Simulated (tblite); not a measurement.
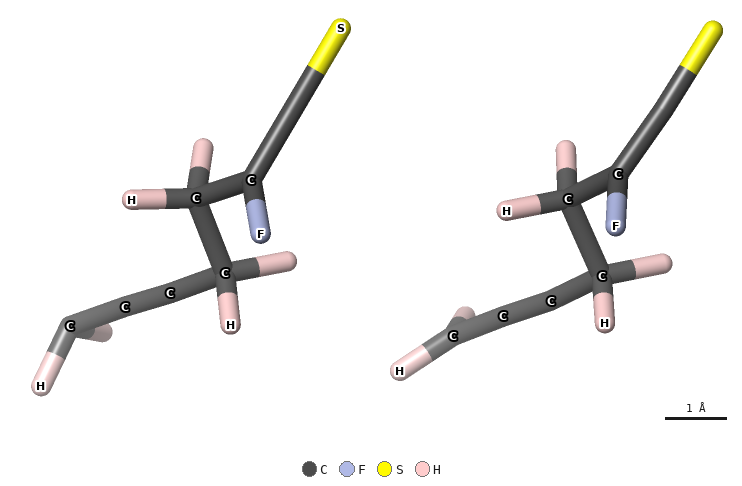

Two geometries of C7H6FS (multiplicity 2), drawn at one scale. One is the start of a relaxation, the other its converged end. A stick model, seen from a free direction.

The calculation used GFN2-xTB geometry optimisation, gas phase in tblite 0.8.0. 

**Which geometry has the lower energy?**

The right one is the relaxed one. The largest move after the best rigid fit is that of an H atom, 0.34 Å. Largest moves by element: H 0.34 Å, F 0.30 Å, C 0.27 Å, S 0.07 Å. Near-neighbour distances that change, for instance: C–C 1.476 → 1.349 Å, C–S 1.614 → 1.561 Å, C–C 1.496 → 1.548 Å, C–H 1.122 → 1.075 Å. Among the angles between lasting bonds that change: H–C–H 105.8° → 118.6°, C–C–H 109.9° → 120.7°, C–C–H 111.5° → 120.7°. After 57 geometry steps the energy has fallen by 94.9 kJ/mol.

The GFN2-xTB geometry optimisation behind this (15 atoms in its input) needed 0.41 s of wall time on one thread of Arm Neoverse V1, with a peak memory of 0.18 GiB. The host was shared, so the time is rough.
